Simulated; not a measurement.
**A small benchmark: atomisation enthalpy at 298 K**

10 molecules with nitrogen; the atomisation enthalpy at 298 K in kJ/mol, computed less measured. Shapes, held fixed at every level: PBE0-D4/def2-TZVP. Flexible molecules stand in one conformer, not always the lowest. Thermal terms are harmonic and unscaled (PBE0-D4/def2-TZVP); the spin-orbit lowering of the free atoms is taken from their spectra. Programs: an electronic-structure code. Measured values: Active Thermochemical Tables, CRC Handbook of Chemistry and Physics, NIST-JANAF tables.

Levels: A = HF/def2-SVP; B = SPW92/def2-TZVPP; C = CCSD(T)/def2-TZVPP; D = CCSD(T)/CBS estimate.

```json
{"molecule": "NF3 (nitrogen trifluoride)", "from tabulated heats": "843", "A": "-721", "B": "+443", "C": "-62", "D": "-3"}
{"molecule": "HNO3 (peroxynitrous acid)", "from tabulated heats": "1451", "A": "-1059", "B": "+569", "C": "-89", "D": "-5"}
{"molecule": "C2H3N (acetonitrile)", "from tabulated heats": "2486", "A": "-741", "B": "+373", "C": "-77", "D": "-11"}
{"molecule": "CH5N (methylamine)", "from tabulated heats": "2300", "A": "-685", "B": "+325", "C": "-64", "D": "0"}
{"molecule": "C3H4N2 (imidazole)", "from tabulated heats": "3835", "A": "-1240", "B": "+727", "C": "-137", "D": "-15"}
{"molecule": "C2H7N (ethanamine)", "from tabulated heats": "3480", "A": "-962", "B": "+494", "C": "-89", "D": "0"}
{"molecule": "C3H7NO (dimethylformamide)", "from tabulated heats": "4591", "A": "-1333", "B": "+769", "C": "-133", "D": "-10"}
{"molecule": "C5H7N (1-methylpyrrole)", "from tabulated heats": "5480", "A": "-1494", "B": "+906", "C": "-162", "D": "-21"}
{"molecule": "C4H9N (cyclobutylamine)", "from tabulated heats": "5261", "A": "-1431", "B": "+794", "C": "-143", "D": "-14"}
{"molecule": "C4H9N (pyrrolidine)", "from tabulated heats": "5306", "A": "-1425", "B": "+799", "C": "-140", "D": "-10"}
```

Problem. Sum up the errors.

Solution. 
```json
{"level": "HF/def2-SVP", "kind": "Hartree–Fock", "mean error": "-1109.1", "mean absolute error": "1109.1", "worst case": "C5H7N"}
{"level": "SPW92/def2-TZVPP", "kind": "LDA", "mean error": "+619.9", "mean absolute error": "619.9", "worst case": "C5H7N"}
{"level": "CCSD(T)/def2-TZVPP", "kind": "coupled cluster or CI", "mean error": "-109.6", "mean absolute error": "109.6", "worst case": "C5H7N"}
{"level": "CCSD(T)/CBS estimate", "kind": "coupled cluster or CI", "mean error": "-8.9", "mean absolute error": "8.9", "worst case": "C5H7N"}
```

On this set CCSD(T)/CBS estimate has the smallest mean absolute error and HF/def2-SVP the largest. HF/def2-SVP is too low in 10 of 10; SPW92/def2-TZVPP is too high in 10 of 10; CCSD(T)/def2-TZVPP is too low in 10 of 10; CCSD(T)/CBS estimate is too low in 8 of 10. Heats of the atoms come from ATcT where it has them. The levels differ in basis as well as in method. For HF/def2-SVP and SPW92/def2-TZVPP and CCSD(T)/def2-TZVPP the error tends to grow with the atomisation enthalpy. Hartree–Fock lacks correlation and underbinds. Correlated wave functions converge slowly with the basis. T1 is large for HNO3 (0.025), so single-reference values are less sure there. The CBS estimate extrapolates MP2 from def2-TZVPP and def2-QZVPP and adds CCSD(T) − MP2 in the triple-zeta set or, for some species, extrapolates the CCSD(T) correlation energy itself, cores frozen. The set is small.

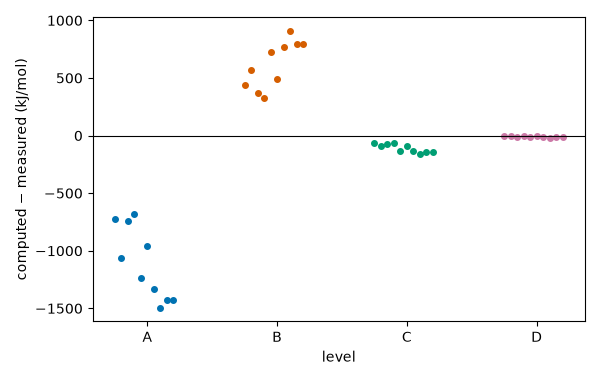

Errors of each level, one point a molecule.

Cost: 40 of the runs behind this (inputs of 4 to 14 atoms) took 0.25 s to 6.2 min of wall time each (median 7 s), on 2 to 4 threads of various AMD EPYC, Arm Neoverse and Intel Xeon processors (where recorded). Of these: CCSD(T)/def2-SVP single point (10 runs), 0.4 to 12 s each; CCSD(T)/def2-TZVPP single point (10 runs), 3.1 s to 5 min each; PBE0-D4/def2-TZVP vibrational analysis (10 runs), 11 s to 6.2 min each. Launch command of the longest: `dft run in.yaml --threads 4 --pin off --events-out ev --progress --plain --max-ram 10444MiB`. The times give a sense of scale, and aren't a controlled comparison. Some hosts were shared with other jobs. The program was a development build.
